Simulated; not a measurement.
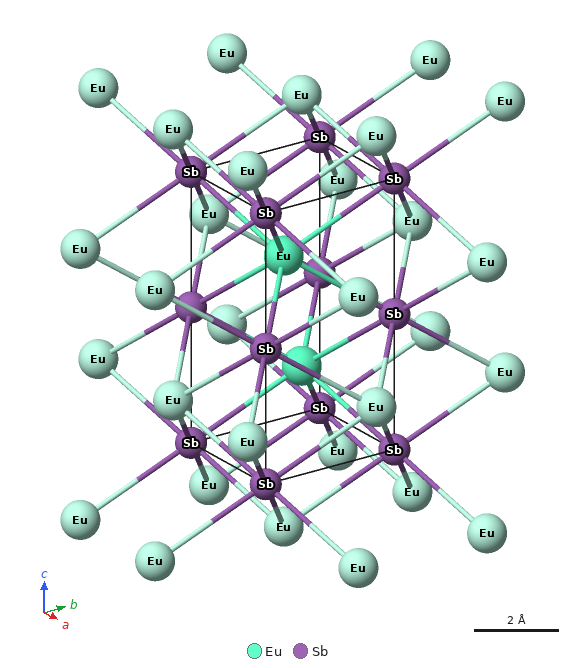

Crystal structure, ball-and-stick style, seen slightly off an axis. One conventional unit cell is outlined, and atoms on its boundary appear in each equivalent place. Bonded atoms from the next cells complete the picture, in fainter colours.

EuSb, nickel arsenide (NiAs) type, space group P6_3/mmc (No. 194), a = 4.908 Å, b = 4.908 Å, c = 6.623 Å, α = 90.00°, β = 90.00°, γ = 120.00°. The structure was taken from a structure type filled with these elements by a generator (whether the compound takes this form wasn't checked). Earlier steps of the study, as a rule a relaxation of our own, may have changed the cell and positions, so they can lie some per cent off the listed ones. It was run through an electronic-structure code as a DFT input.

This one geometry was computed with an electronic-structure code (DFT, plane waves, PAW) at three levels of theory: PBE, PBEsol and LDA.

Which level gives the highest pressure at this volume, and what does that say about its equilibrium volume?

Answer. Highest: PBE (0.0 GPa), which points to the largest equilibrium volume. Lowest, with the smallest volume: LDA (-3.7 GPa). Levels within 0.5 GPa of each other can't be told apart.

How does the band gap change with the level of theory?

Answer. All levels give a metal.

Collect the results in a table.

Answer.
| level | cutoff (eV) | k-mesh of the run's cell | gap (eV) | pressure (GPa) | absolute moment (μB/atom) |
| --- | --- | --- | --- | --- | --- |
| PBE | 420 | 8×8×6 | metal | 0.0 | 3.48 |
| PBEsol | 420 | 8×8×6 | metal | -2.2 | 3.48 |
| LDA | 420 | 8×8×6 | metal | -3.7 | 3.47 |

Gaps are taken on the k-mesh, the band path or extra points of each run.

Time and hardware: 3 timed runs behind this (inputs of 4 atoms) took 18 to 98 s of wall time each, on 2 threads of Arm Neoverse V2. For example: LDA single point, 18 s; PBEsol single point, 19 s. Launch command: `dft run input.yaml --threads 2 --pin off --max-ram 2662MiB --backend cpu --events-out ev --progress --plain --runs-dir out`. Each time covers all that its run computed. The hosts were shared, so the times are rough. The program was a development build.
